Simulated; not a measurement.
# CO on GdB2 (101)

The task, for GdB2: cut and relax a (101) slab, then compare the adsorption sites of CO.

Computed with an electronic-structure code (DFT PBE+U, scalar-relativistic, plane waves, PAW, unless a step's input says otherwise).

1 further run of the same task is left out (set aside as unsound or not needed).

## (1) The structure to begin with

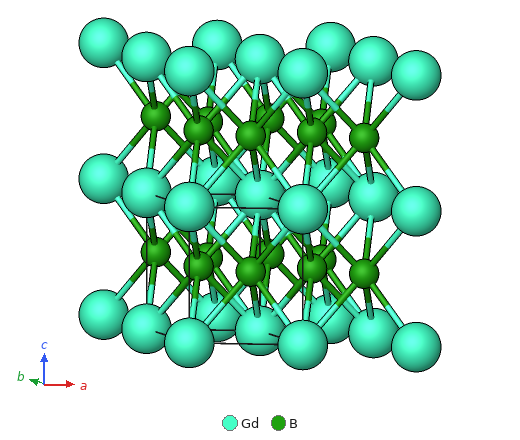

The starting structure, seen slightly off an axis (gadolinium teal, boron green). 2×2×2 cells are drawn. Atoms on the faces are drawn again on the opposite ones.

Coordinates:

```cif
data_structure
_symmetry_space_group_name_H-M 'P6/mmm'
_symmetry_Int_Tables_number 191
_cell_length_a 3.3086
_cell_length_b 3.3086
_cell_length_c 3.9586
_cell_angle_alpha 90.000
_cell_angle_beta 90.000
_cell_angle_gamma 120.000
_cell_volume 37.53
loop_
_atom_site_label
_atom_site_type_symbol
_atom_site_symmetry_multiplicity
_atom_site_Wyckoff_symbol
_atom_site_fract_x
_atom_site_fract_y
_atom_site_fract_z
_atom_site_occupancy
Gd1 Gd 1 a 0.00000 0.00000 0.00000 1
B1 B 2 d 0.33333 0.66667 0.50000 1
```

It is the result of an earlier relaxation at this level (volume 12.51 Å³/atom; gap on the mesh: none (metal), site moments up to 7.1 μB).

## (2) Seeding the f shells in the cell of the plane

input.yaml reads:

```yaml
crystal:
  lattice:
    - [3.3085616468, 0.0, 0.0]
    - [-1.6542808234, 4.8867884965, 0.0]
    - [1.6542808234, 1.6800266952, 2.3210871227]
  atoms:
    - { symbol: Gd, position: [0.0, 0.0, 0.0], spin: 7.78 }
    - { symbol: B, position: [0.8333333333, 0.5, 0.8333333333] }
    - { symbol: B, position: [0.1666666667, 0.5, 0.1666666667] }
basis:
  ecutwfc: 420
kpoints:
  mp_grid: { grid: [5, 4, 7] }
hamiltonian:
  xc: pbe
  hubbard: { sites: [{ species: Gd, l: f, u_eff: 6.0 }] }
scf:
  occupations: { method: gaussian, width: 0.1 }
output:
  forces: true
  stress: true
  eigenvalues: true
  hubbard: { sites: [{ species: Gd, l: f }] }
  populations: true
magnetization:
  spin_polarized: true
```

On the command line:

```sh
$ dft run input.yaml --threads 4 --pin off --max-ram 10240MiB --backend cpu --events-out ev --progress --plain --runs-dir out
```

Log, shortened:

```text
[...]
SCF converged after 9 iterations
Magnetization: 7.3195 μB (15.6598 up, 8.3402 down)
Absolute magnetization: 7.3953 μB (∫|ρ↑−ρ↓|, with the PAW one-centre terms)
Spin contamination: 0.0146 ħ² per cell (⟨S²⟩ above its minimum at these occupations)
Per-site moments (μB) at R_I (Å): [(7.0645010920540425, 1.13467883884845), (-0.011306915101697878, 0.7879570699256074), (-0.01130691510169821, 0.7879570699256074)]
Free energy (F): -9645.306943 eV
[...]
E sigma→0 (E₀):  -9645.304224 eV
Entropy (-TS):   -0.005437 eV (-1.812 meV/atom)
Fermi energy:    14.143984 eV
[...]
--- Forces (eV/Å), atoms counted from 1 ---
  atom   1  Gd     0.00000000     0.00000000     0.00000000
[...]
  site symbol       q [e]    m [muB]
     0     Gd     17.4193     7.3195
     1      B      3.2795     0.0006
     2      B      3.2795     0.0006
  spilling = 0.000899 (of n_electrons = 24.000000)
--- Occupation matrices: 1 shell (run DFT+U table (all-electron-ortho-atomic); ε = 2.72e-4) ---
  Gd0 f_4F: site group D6h (6/mmm)
  Gd0 f_4F up     Tr n = 6.9879  λ = 0.998 0.998 0.998 0.998 0.998 0.999 0.999  [4× x(x2-3y2) 0.18 E2u(0.50) | 2× z(x2-y2) 0.22 B1u(0.50) | z(x2-y2) 0.55 A2u(1.00)]
  Gd0 f_4F dn     Tr n = 0.0245  λ = 0.001 0.002 0.003 0.004 0.004 0.005 0.005  [xz2 0.40 B1u(1.00) | z(x2-y2) 0.43 B2u(1.00) | z(x2-y2) 0.56 A2u(1.00) | 2× yz2 0.36 E1u(1.00) | z3 0.57 E2u(1.00) | xz2 0.55 E2u(1.00)]
  Tr n, λ and their labels are of the run-group-symmetrised matrices; stabiliser: 2 of 48 elements of G0×{1,Θ} (closed), max defect 8.3e-16 at τ = 5.8e-5
```

Wall time 2.1 s (4 threads of AMD EPYC 9R45 (Zen 5), shared host); peak memory 0.55 GiB.

This run only sets the occupation of the shells, which the finer runs take over.

## (3) The bulk in the cell of the plane

Edit input.yaml of step 2 so:

```diff
@@ -12,3 +12,3 @@
 kpoints:
-  mp_grid: { grid: [5, 4, 7] }
+  mp_grid: { grid: [9, 6, 11] }
 hamiltonian:
@@ -18,2 +18,3 @@
   occupations: { method: gaussian, width: 0.1 }
+  lower_state_search: "off"
 output:
@@ -26 +27,7 @@
   spin_polarized: true
+checkpoint:
+  read: start.run
+  write: ck
+  compress: false
+  write_wavefunctions: false
+  write_every: 100000
```

On the command line:

```sh
$ dft run input.yaml --threads 4 --pin off --max-ram 10240MiB --backend cpu --events-out ev --progress --plain --runs-dir out
```

Log, shortened:

```text
[...]
SCF converged after 6 iterations
Magnetization: 7.3526 μB (15.6763 up, 8.3237 down)
Absolute magnetization: 7.4260 μB (∫|ρ↑−ρ↓|, with the PAW one-centre terms)
Spin contamination: 0.0189 ħ² per cell (⟨S²⟩ above its minimum at these occupations)
Per-site moments (μB) at R_I (Å): [(7.0763188335021185, 1.13467883884845), (-0.01139796487415308, 0.7879570699256074), (-0.01139796487415313, 0.7879570699256074)]
[...]
--- Occupation matrices: 1 shell (run DFT+U table (all-electron-ortho-atomic); ε = 7.81e-4) ---
  Gd0 f_4F: site group D6h (6/mmm)
  Gd0 f_4F up     Tr n = 6.9880  λ = 0.998 0.998 0.998 0.998 0.998 0.999 0.999  [7× z3 0.14 E1u(0.29)]
  Gd0 f_4F dn     Tr n = 0.0248  λ = 0.001 0.002 0.003 0.004 0.004 0.005 0.005  [2× z(x2-y2) 0.22 B1u(0.50) | 3× yz2 0.28 E1u(0.67) | 2× xz2 0.28 E2u(1.00)]
  Tr n, λ and their labels are of the run-group-symmetrised matrices; stabiliser: 24 of 48 elements of G0×{1,Θ} (closed), max defect 1.6e-4 at τ = 1.7e-4
```

It took 3.4 s on 4 threads of AMD EPYC 9R45 (Zen 5), shared host; peak memory 0.86 GiB.

start.run is the saved state of the run that this one goes on from.

The bulk reference has the slab's in-plane cell, mesh and smearing. Its energy with the smearing taken to zero: -3215.0983 eV/atom.

## (4) Cutting the slab

Planes are indexed in the bulk's conventional cell (P6/mmm (No. 191)), a = 3.309 Å, b = 3.309 Å, c = 3.959 Å, α = 90.00°, β = 90.00°, γ = 120.00°.

A (101) slab, 7.7 Å thick as cut, with 17 Å of vacuum; its outer planes are B (top) and B (bottom).

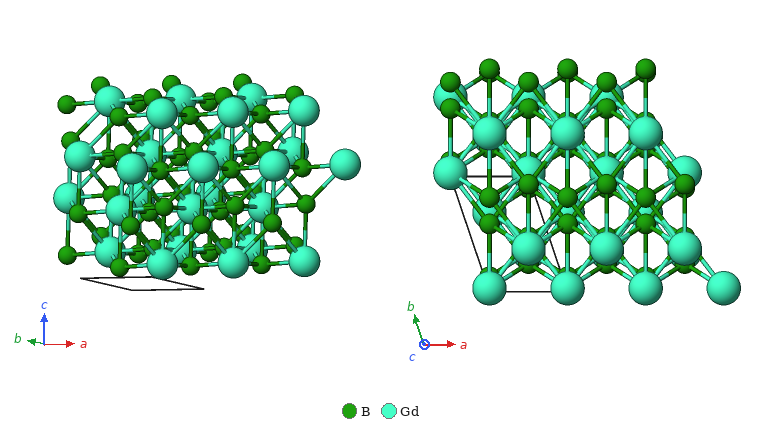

The slab as cut, seen from the side (left, normal up) and from above (right); boron green, gadolinium teal. 3×2 surface cells are drawn, with atoms on the cell's edges repeated; the outline under the slab is one cell, and the vacuum is left out.

## (5) Relaxing the clean slab

input.yaml reads:

```yaml
crystal:
  lattice:
    - [3.3085616468, 0.0, 0.0]
    - [-1.6542808234, 4.8867884965, 0.0]
    - [0.0, 0.0, 24.7369570758]
  atoms:
    - { symbol: B, position: [0.3932456354, 0.7864912707, 0.3436154242] }
    - { symbol: Gd, position: [0.6718947624, 0.3437895248, 0.3592538818], spin: 7.78 }
    - { symbol: B, position: [0.9505438895, 0.901087779, 0.3748923394] }
    - { symbol: B, position: [0.0651403978, 0.1302807955, 0.4374461697] }
    - { symbol: Gd, position: [0.3437895248, 0.6875790497, 0.4530846273], spin: 7.78 }
    - { symbol: B, position: [0.6224386519, 0.2448773038, 0.4687230848] }
    - { symbol: B, position: [0.7370351602, 0.4740703204, 0.5312769152] }
    - { symbol: Gd, position: [0.0156842873, 0.0313685745, 0.5469153727], spin: 7.78 }
    - { symbol: B, position: [0.2943334143, 0.5886668287, 0.5625538303] }
    - { symbol: B, position: [0.4089299226, 0.8178598452, 0.6251076606] }
    - { symbol: Gd, position: [0.6875790497, 0.3751580994, 0.6407461182], spin: 7.78 }
    - { symbol: B, position: [0.9662281768, 0.9324563535, 0.6563845758] }
basis:
  ecutwfc: 420
kpoints:
  mp_grid: { grid: [9, 6, 1] }
hamiltonian:
  xc: pbe
  hubbard: { sites: [{ species: Gd, l: f, u_eff: 6.0 }] }
scf:
  occupations: { method: gaussian, width: 0.1 }
  lower_state_search: "off"
output:
  forces: true
  eigenvalues: true
  populations: true
  write_density: true
  write_potential: true
  elf: true
  volumetric_format: npy
magnetization:
  spin_polarized: true
relax:
  adjacent_minimum: "off"
  f_tol: 0.03
  max_steps: 70
  constraints: [{ sites: [0, 1, 2, 3, 4, 5] }]
efield:
  axis: 3
  dipole_correction: true
  ramp_width: 0.04
```

On the command line:

```sh
$ dft run input.yaml --threads 4 --pin off --max-ram 10240MiB --backend cpu --events-out ev --progress --plain --runs-dir out
```

Log:

```text
Warning: crystal.symmetry: narrowed to the stabiliser of the k-point mesh — unitary ops 2 → 1; excluded 1 operation that carries a point of the 9×6×1 mesh (shift [0, 0, 0]) off the mesh (the run samples exactly the mesh kpoints.mp_grid names, as under crystal.symmetry.detect: false, and its converged state has the mesh's symmetry, not the crystal's; ε∞, the Born charges and the force constants of a linear response (`dielectric:` by the response, `phonons.method: dfpt`) are averaged over those of the crystal's operations that the state keeps within a tolerance, where `mesh_tensors`, `unaveraged_element` or `gamma_mean_max_change_ev_ang2` stands beside them; a row that `dielectric.field_direction` solves alone is averaged likewise, with nothing beside; a Γ-centred mesh of equal divisions is mapped onto itself by every operation and keeps the whole group, as does a half-shifted one under kpoints.further_shifts: images)
Warning: RAYON_NUM_THREADS=4 ignored (pool sized by the plan → 4); use --threads N
B: projections on atomic orbitals take those of the free atom [He] 2s2 2p1, of charge +0.00 (hamiltonian.pseudopotentials.projection_atoms); the dataset's partial waves leave at most 3.0e-9 of an orbital's norm unspanned inside its sphere
Gd: projections on atomic orbitals take those of the free atom [Kr 4d10] 4f7 5s2 5p6 5d1 6s2, of charge +0.00 (hamiltonian.pseudopotentials.projection_atoms); the dataset's partial waves leave at most 2.5e-4 of an orbital's norm unspanned inside its sphere
Engine: dft, x86_64-unknown-linux-gnu
Pseudopotentials: kind: paw
Pseudopotential: B, paw, valence charge 3, recommended cutoff 420 eV (normal), B.paw
Pseudopotential: Gd, paw, valence charge 18, recommended cutoff 420 eV (normal), Gd.paw
Functional definition: PBE
  parameter kappa = 0.804
  parameter beta = 0.06672455060314922
  exchange = pbe_x(kappa = kappa, mu = beta*pi^2/3)
  correlation = pbe_c(beta = beta)
Crystal: 12 atoms, lattice volume = 399.953 Å³
Basis set: ecut = 420 eV, 7871 PW (Γ), exchange–correlation on 48×72×360 points (8 copies of the dense FFT grid, shifted against one another)
Bands: 77, of which v1, the nominal top of the filled ones, is band 48 counted from 1 (47 counted from 0)
Symmetry: 1 space group operations
k-points: 28 of 54 (time reversal used)
Non-local potential: B, projectors of the file, l = 0: 2, l = 1: 2, l = 2: 1
Non-local potential: Gd, projectors of the file, l = 0: 3, l = 1: 2, l = 2: 2, l = 3: 3
PAW form: soft (Blöchl's): semilocal exchange-correlation on the pseudo side does not see the compensation charge
PAW one-centre angular grid: B, 110 points (default); XC on 64 Gauss nodes
PAW one-centre angular grid: Gd, 590 points (default); XC on 64 Gauss nodes
Initial density: superposition of atomic densities (neutral atoms: chi_scale 0, normalization atom)
Starting moments: Σ|m| = 31.12 μB on 4 of 12 sites
Initial wavefunctions: pseudopotential atomic-orbital guess
Functional: x = pbe(κ = 0.804, μ = 0.2195149727645171), c = pbe(β = 0.06672455060314922)
SCF iter   1: F=—  HF=-38575.447732 eV  |F-HF|=—  |Δ(HF+E_count)|=         —  Δρ=1.60e-1 (↑1.20e-1 ↓1.60e-1)  dr2=4.71e1  dr2_m=7.04e1  M=29.486 μB ∫|m|=29.915 μB  β_m=1.00  ethr=3.10e-3  p=0.000 e·Å  D=1.73e-13 V/Å  ΔV_dip=-0.00 eV  dr2_dipole=2.42e-8  V_vac-E_F(+/−)=8.63/8.63 eV  ⟨swp⟩=8.4  Hψ=21167  notcnv=0  defer=10
efield: sawtooth ramp at fractional position 0.9800 (placed from the atoms, in the widest stretch of the axis that holds none; the zero of the levels goes with the place), width 0.0400; the density the first Hamiltonian is built on has a dipole p = 0.000 e·Å; the dipole correction subtracts the counter field D = 1.73e-13 V/Å, which shifts the + side's vacuum level by -0.00 eV against the − side's; the planar-averaged density in the ramp window peaks in size at 1.8e-8 e/Å³
preconditioner: auto → none  [metal: Δε(μ)=0.029 eV  Ē_g=13.166 eV  σ=0.100 eV  W_gap=0.16  n_scr=70 (ndim 8)  ℏωp=17.4 eV  f_vac=0.530  D(μ)=3.98/eV (n_scr^D=16)  sad-step TF]
[... 28 lines left out ...]
Magnetization: 28.9345 μB (62.4672 up, 33.5328 down)
Absolute magnetization: 29.3095 μB (∫|ρ↑−ρ↓|, with the PAW one-centre terms)
Spin contamination: 0.0833 ħ² per cell (⟨S²⟩ above its minimum at these occupations)
Per-site moments (μB) at R_I (Å): [(-0.0055988617115626865, 0.7879570701410958), (7.046145770141743, 1.134678838523536), (-0.01955738105118815, 0.7879570698241644), (-0.021648808139200865, 0.7879570697277993), (7.029001117175305, 1.1346788386643445), (-0.018885360237087773, 0.7879570697277993), (-0.017139219352095444, 0.7763277072315725), (6.949826933363408, 1.024898465710317), (-0.02230851323549955, 0.7763277072315725), (-0.014769268470506311, 0.7387939147714194), (7.036610665794017, 1.104094284183946), (0.01300965902852695, 0.7387939147714194)]
Free energy (F): -38577.482096 eV
Harris-Foulkes:  -38577.482096 eV  (|F-HF|=1.78e-9)
Internal energy: -38577.452285 eV  (E = F + TS)
E sigma→0 (E₀):  -38577.467190 eV
Entropy (-TS):   -0.029811 eV (-2.484 meV/atom)
Fermi energy:    3.245446 eV
Dipole field:    D = 0.038180 V/Å  (p = 0.084388 e·Å, saw-weighted, corrected)
Work function:   Φ+ = 3.0517 eV   Φ− = 3.9962 eV
Levels:          The Fermi level and band energies are counted from a zero that moves with the ramp; work functions are not
--- Per-component energies (eV) ---
  E_band       = -863.879362
  E_kinetic    = 2000.976042
  E_local      = -92526.011472  (includes V_loc(G=0)·N_el)
  E_nonlocal   = 1224.663522
  E_hartree    = 45132.033979
  E_xc         = -1194.920049
  E_vxc        = -1323.142273  (∫ρ·V_xc dr)
  E_hubbard    = 0.425723  (on-site DFT+U / exact-exchange correction)
  E_vhub       = -83.333645  (the Hubbard potential's part of the band-sum identity)
  E_paw        = -26413.984251  (= ΣΔE_a)
  E_vpaw       = -421.122647  (= ΣTr[D̂ρ^β])
  E_aug_tail   = -0.000021  (compensation charges beyond the density's cutoff)
  E_efield     = 0.001611  (sawtooth field / dipole correction)
  E_vefield    = 0.026877  (∫n·V_field dr)
  E_ewald      = 33199.362633
  E_smearing   = -0.029811  (= −TS)
  E_closure    = -0.000000  (closes the sum)
  Σ components = -38577.482096   (vs F -38577.482096, Δ=0.00e0)
--- Forces (eV/Å), atoms counted from 1 ---
  atom   1  B      0.00921629     0.47965444     2.77327394
  atom   2  Gd    -0.00633625    -0.49415201    -1.34984780
  atom   3  B     -0.00705201    -0.47769674    -0.91726409
  atom   4  B     -0.00297926     0.55869466    -0.12602267
  atom   5  Gd     0.00209394    -0.12534796    -0.06952536
  atom   6  B      0.00524978     0.07002889    -0.30386473
  atom   7  B     -0.00030866     0.00171226    -0.00457926
  atom   8  Gd    -0.00024455     0.01248190    -0.00879299
  atom   9  B      0.00025931    -0.00187699     0.01608945
  atom  10  B      0.00022772    -0.00794659     0.00226450
  atom  11  Gd     0.00012118     0.01089437    -0.00984156
  atom  12  B     -0.00024577    -0.02646523    -0.00184332
  max |Σ_I F_I| component: 4.61e-5 eV/Å
--- Band table (eV; the first three rows and the last of 56) ---
[... 4 lines left out ...]
Occupation matrices written to <dir>
--- Relaxed structure (5 steps of the walk, 5 accepted, 0 SCFs on fresh bases) ---
  F+E_penalty+E_count = -38577.48209559 eV   max|allowed force component| = 2.647e-2 eV/Å
  atoms:
    - { symbol: B, position: [0.39324563535000007, 0.7864912707000001, 0.3436154242] }
    - { symbol: Gd, position: [0.6718947624000001, 0.3437895248000001, 0.3592538818] }
    - { symbol: B, position: [0.9505438895000002, 0.9010877790000001, 0.3748923394] }
    - { symbol: B, position: [0.06514039775000001, 0.13028079550000002, 0.43744616970000005] }
    - { symbol: Gd, position: [0.34378952485000003, 0.6875790497000001, 0.4530846273] }
    - { symbol: B, position: [0.6224386519000001, 0.2448773038, 0.4687230848] }
    - { symbol: B, position: [0.733904042352979, 0.4679498618240038, 0.5324627316829063] }
    - { symbol: Gd, position: [0.016271291346567126, 0.032754913660834335, 0.5438397867069679] }
    - { symbol: B, position: [0.2863566845858809, 0.572504257522127, 0.5623383749160874] }
    - { symbol: B, position: [0.41221545864782866, 0.8243534215445314, 0.6237742307958927] }
    - { symbol: Gd, position: [0.6912915099302569, 0.3821892697616807, 0.6448552673378619] }
    - { symbol: B, position: [0.9647414625937986, 0.9297440661781078, 0.6421976066890821] }
--- Löwdin populations: 12 sites ---
  site symbol       q [e]    m [muB]
     0      B      3.2940     0.0094
     1     Gd     17.3004     7.2687
     2      B      3.3274    -0.0290
     3      B      3.2885    -0.0289
     4     Gd     17.4341     7.2296
     5      B      3.2925    -0.0211
     6      B      3.2937    -0.0193
     7     Gd     17.4487     7.2069
     8      B      3.2611    -0.0333
     9      B      3.3200    -0.0253
    10     Gd     17.2974     7.3075
    11      B      3.3170     0.0693
  spilling = 0.001305 (of n_electrons = 96.000000)
```

It took 2.2 min on 4 threads of AMD EPYC 9R45 (Zen 5), shared host; peak memory 2.1 GiB.

Step by step:

```csv
step,E - E(step 1) (eV/cell),largest force component (eV/Å)
1,0.0000,2.7388
2,-0.5065,1.0879
3,-0.6028,0.2530
4,-0.6107,0.0752
5,-0.6123,0.0265
```

Step 1 is the start.

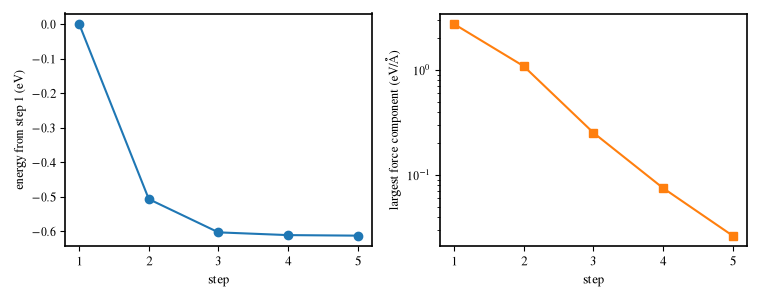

Energy and largest force along the relaxation.

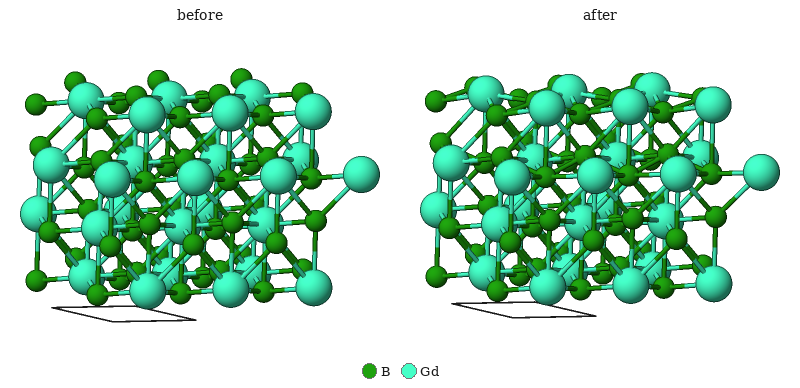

Before and after, at one scale.

A dipole layer in the vacuum cancels the field that periodic copies would set up if the slab's two faces differ.

Atoms 1, 2, 3, 4, 5, 6 (counted from 1; the input counts from 0) are held at their places.

Read from this run: work function 3.05 eV (top face), 4.00 eV (bottom face); dipole along +c 0.084 e·Å per cell.

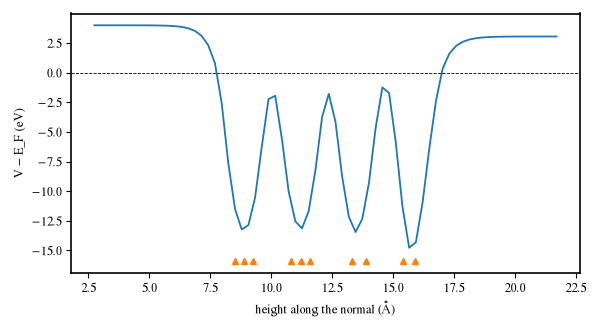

Plane-averaged electrostatic potential energy of an electron across the slab, counted from the Fermi level; triangles mark the atomic planes. The flat parts are the vacuum levels.

Site by site:

| atom | moment in the atom's sphere (μB) | Löwdin electrons |
| --- | --- | --- |
| B1 | -0.01 | 3.29 |
| Gd2 | 7.05 | 17.30 |
| B3 | -0.02 | 3.33 |
| B4 | -0.02 | 3.29 |
| Gd5 | 7.03 | 17.43 |
| B6 | -0.02 | 3.29 |
| B7 | -0.02 | 3.29 |
| Gd8 | 6.95 | 17.45 |
| B9 | -0.02 | 3.26 |
| B10 | -0.01 | 3.32 |
| Gd11 | 7.04 | 17.30 |
| B12 | 0.01 | 3.32 |

Axes a, b and c in the maps are those of this run's conventional cell (a, b, c = 9.774, 3.309, 24.737 Å).

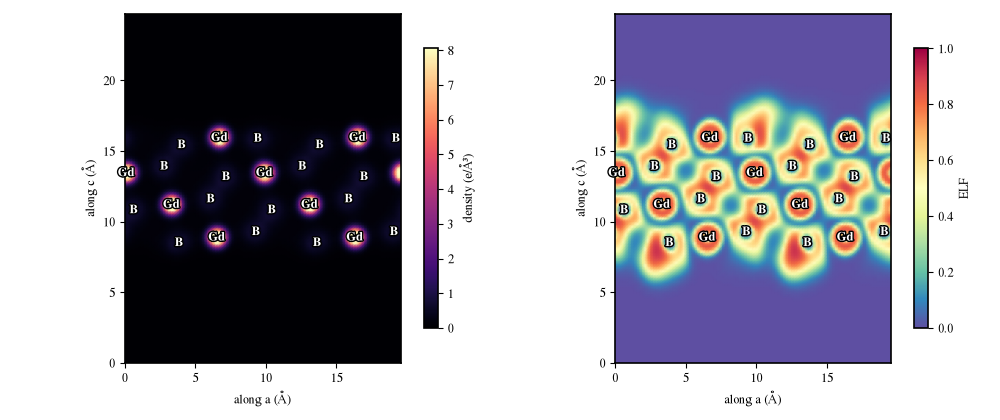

Density (left) and ELF (right) in a lattice plane of the grid's cell (edges 9.77 and 24.74 Å, at 0.000 of the third edge), which holds B and Gd. Only atoms in the plane are labelled; the density scale stops at 8.06 e/Å³. Both are smooth fields of the valence electrons: close to the nuclei they are not physical.

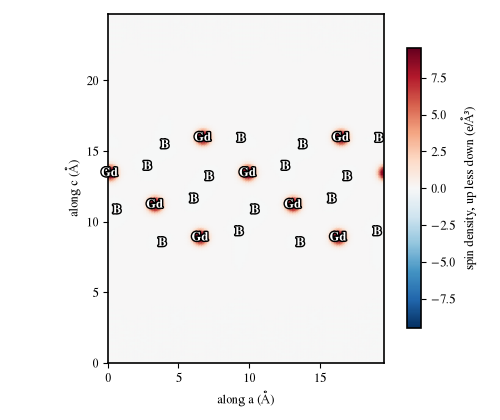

Spin density in a lattice plane of the grid's cell (edges 9.77 and 24.74 Å, at 0.000 of the third edge), which holds B and Gd.

Outside the cores ELF peaks at 0.92 beside B, off the lines to its neighbours, 1.1 Å from B; 0.91 on the B–B line, 0.9 Å from B.

(Part 1 of 3 ends here.)
